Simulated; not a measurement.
**H$_{4}$NOSi$_{2}$ (doublet): density, localisation and related maps**

Input

```
basis:
  gaussian: {orbitals: def2-TZVPD}
crystal:
  periodic: [false, false, false]
  atoms:
    - {symbol: "N", position_ang: [1.743823, -0.062566, 0.728354]}
    - {symbol: O, position_ang: [0.091322, -0.502682, -0.990533]}
    - {symbol: Si, position_ang: [-0.019397, -0.235857, 0.713049]}
    - {symbol: Si, position_ang: [1.784369, -0.276075, -1.021593]}
    - {symbol: H, position_ang: [2.415165, 0.244815, 1.431994]}
    - {symbol: H, position_ang: [-0.551318, -1.484270, 1.415735]}
    - {symbol: H, position_ang: [2.514533, -1.497767, -1.507495]}
    - {symbol: H, position_ang: [2.219276, 0.912851, -1.832153]}
magnetization: {spin_polarized: true, initial_magnetization: 1}
hamiltonian: {xc: pbe0}
output: {forces: true, orbitals: {seedname: orbitals}}
```

Command:

```sh
dft run input.yaml --threads 2 --pin off --max-ram 4350MiB --events-out events.jsonl --progress --plain --runs-dir runs
```

Geometry: PBE-D3(BJ)/def2-SVP.

The calculation used isolated molecule in a Gaussian basis; Kohn-Sham density functional theory, functional PBE0.

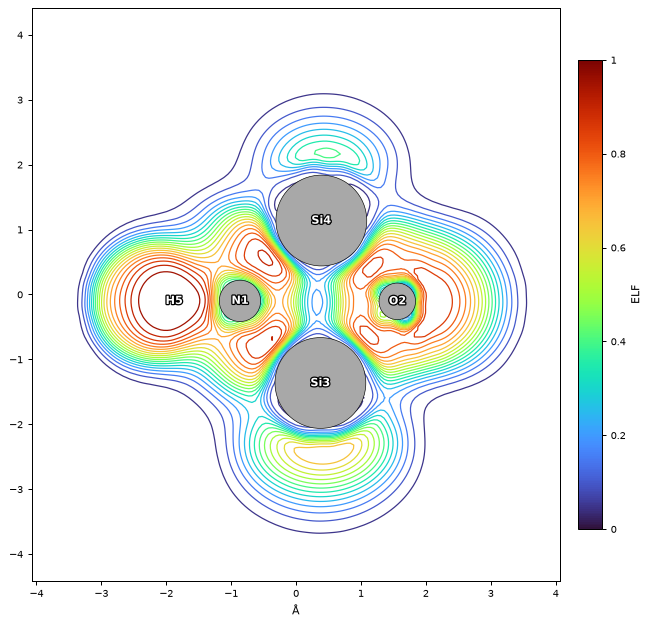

Figure 1. Electron localisation function on the plane of atoms O2, Si3 and Si4. Grey discs cover the atomic cores.

Q: What does the map show?

A:
- The section cuts through N, O, Si and H sites.
- Si–O (1.71 Å): the ELF peaks at about 0.85 between the atoms (a shared but strongly polarised pair).
- Si–N (1.76 Å): the ELF peaks at about 0.90 between the atoms (a polar covalent bond).
- Si–Si (2.50 Å): the ELF is about 0.20 at the midpoint.
- N–H (1.02 Å): the ELF climbs to about 1 towards the hydrogen, as it does in any bond to H (an ordinary covalent bond to hydrogen).
- The ELF also peaks beside O2, away from the bonds: non-bonding electrons, paired or unpaired.

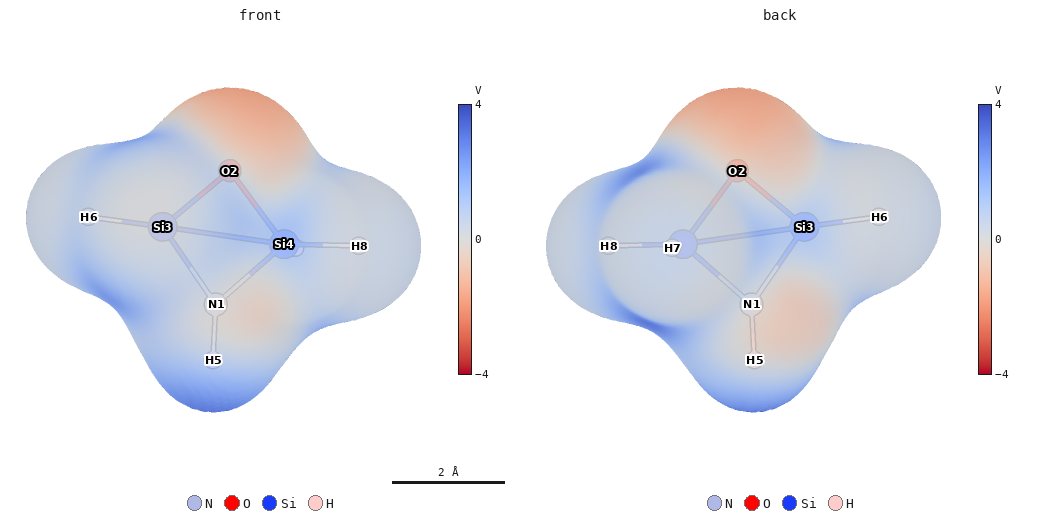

Figure 2. The electrostatic potential painted on the density surface at 0.004 e/bohr³, seen from the front and from behind; the colour scale runs from red (negative) to blue (positive).

Q: Where is the surface potential most negative and most positive?

A: The most negative region (about −1.7 V) lies over O2, the most positive (about +3.0 V) over Si4 and H5. O2 is a likely acceptor of a hydrogen bond.

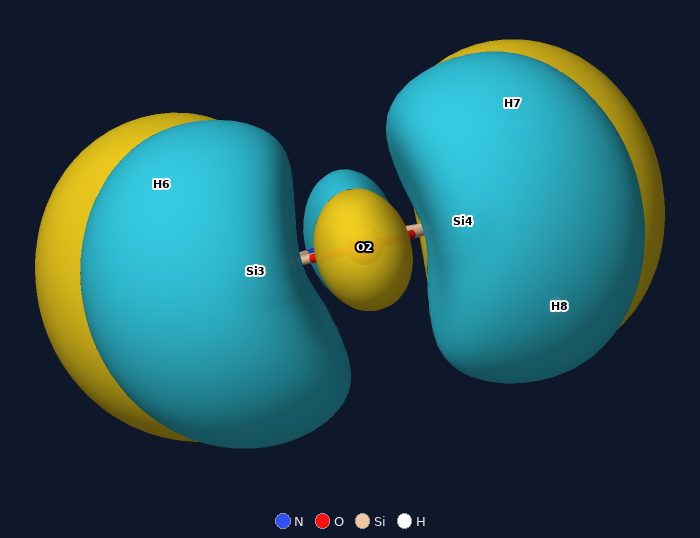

Figure 3. The LUMO (α) at ±0.05 Å⁻³ᐟ² (yellow and cyan are the two phases), seen from one side.

Q: Where does this orbital lie, and at what energy?

A: It lies mainly on Si3 (about 40 %) and Si4 (about 30 %); π-bonding across Si3–Si4. Its energy is −0.89 eV.

Time and hardware: the run behind this (8 atoms in its input) took 8.1 s of wall time on 2 threads of Arm Neoverse V1. The host was shared with other jobs. The program was a development build.
